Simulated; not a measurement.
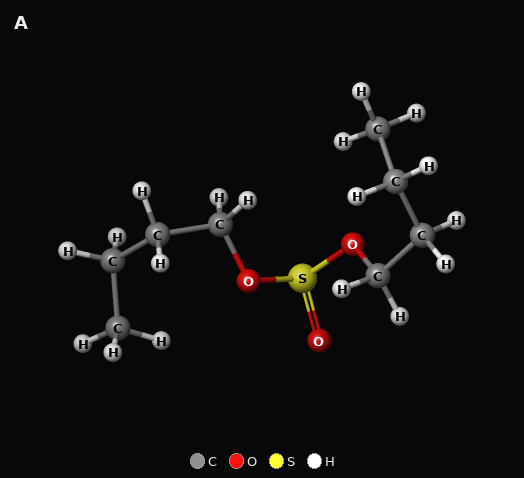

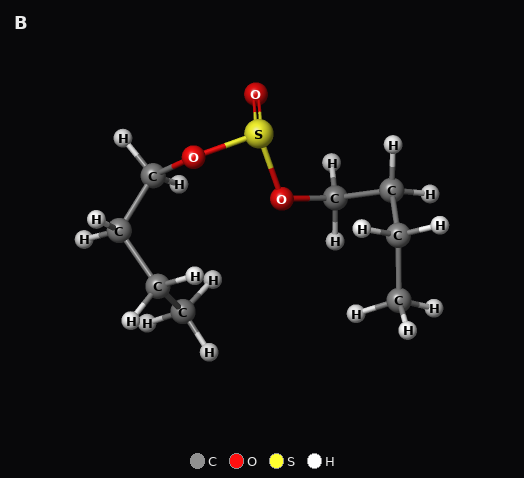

2 stationary structures of one formula. Geometries: PBE0-D4/def2-TZVP. Electronic energies: RHF-MP2 (frozen core)/def2-QZVPP, without zero-point energy. No frequency run is at hand to confirm each as a minimum.

Are they conformers, stereoisomers or constitutional isomers?

They are conformers of C8H18O3S: `CCCCOS(=O)OCCCC`.

Rank them by energy, lowest first.

B is lowest; A lies 0.098 eV above it.

Of two timed runs behind this (MP2/def2-QZVPP single point), the shorter needed 14 s of wall time and the longer 20 s, on one NVIDIA H100 GPU, with 11 threads of AMD EPYC 7R13. Shared hosts; development build.
